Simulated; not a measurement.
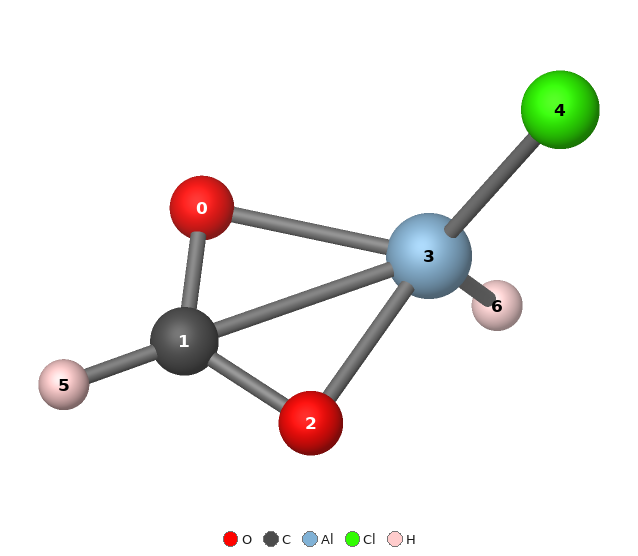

Starting geometry of the run. Atoms are numbered from 0, in the order of the input.

The calculation was set up as follows.

```yaml
crystal:
  periodic: [false, false, false]
  atoms:
    - {symbol: O, position_ang: [-0.484152, -0.775444, 0.818384]}
    - {symbol: C, position_ang: [0.746581, -0.493449, 0.858292]}
    - {symbol: O, position_ang: [1.207304, 0.257988, -0.046635]}
    - {symbol: Al, position_ang: [-0.556068, 0.274586, -0.771338]}
    - {symbol: Cl, position_ang: [-1.516890, 2.107758, -0.460052]}
    - {symbol: H, position_ang: [1.392303, -0.890281, 1.646841]}
    - {symbol: H, position_ang: [-0.727777, -0.549058, -2.091093]}
basis:
  gaussian: {orbitals: "6-31G*"}
magnetization: {spin_polarized: true, initial_magnetization: 0}
hamiltonian: {xc: {name: revPBE}, dispersion: d3bjatm}
md: {timestep: 1 fs, n_steps: 20, ensemble: nvt_langevin, temperature: 1500, initial_velocities: maxwell_boltzmann, friction: 0.01, seed: 201}
```

Command:

```sh
dft run in.yaml --threads 2 --pin off --events-out ev --progress --plain --max-ram 4352MiB
```

What the program printed (its end):

```
mean field -24280.07682045 eV, -892.2763655244 hartree, gradient 1.5e-5 eV, S^2 0.000000; 1 other end points of the search recorded, 0 dependent functions left out
the calculation of the forces begins
reference -24280.07687114 eV, -892.2763673872 hartree; 27, 27 occupied and 60, 60 virtual orbitals, 952 factors
md step    20: t =    20.00 fs  T =   832.5 K  F+E_penalty+E_count = -24280.41180460 eV  E_kin = 0.753264 eV  (30 SCF iters, 3 dispersion substeps)
Total energy: -24280.41185528 eV, -892.2886778274 hartree
Atom 0 at    -0.524154    -0.853655     0.826168 Å, force    -2.036428     0.190334    -0.871748 eV/Å
Atom 1 at     0.658551    -0.510763     0.823979 Å, force     3.592461    -1.697248     1.616315 eV/Å
Atom 2 at     1.172338     0.410243     0.061298 Å, force    -0.680641    -0.068176    -1.083454 eV/Å
Atom 3 at    -0.466269     0.295655    -1.018221 Å, force    -0.302610     0.584650     2.337489 eV/Å
Atom 4 at    -1.582203     2.059839    -0.442112 Å, force     0.211338    -0.378124    -0.665973 eV/Å
Atom 5 at     1.412447    -1.173413     1.437817 Å, force    -0.873691     1.343441    -0.549340 eV/Å
Atom 6 at    -0.753037    -0.987636    -1.847972 Å, force     0.089570     0.025122    -0.783289 eV/Å
Dipole moment:     0.342312    -0.288844    -0.257739 e Å
```

The calculation finished and met its thresholds.

Cost: the calculation behind this (7 atoms in its input) took 96 s on 2 threads of Intel Xeon at 2.5 GHz. The host was shared, and the program was a development build.
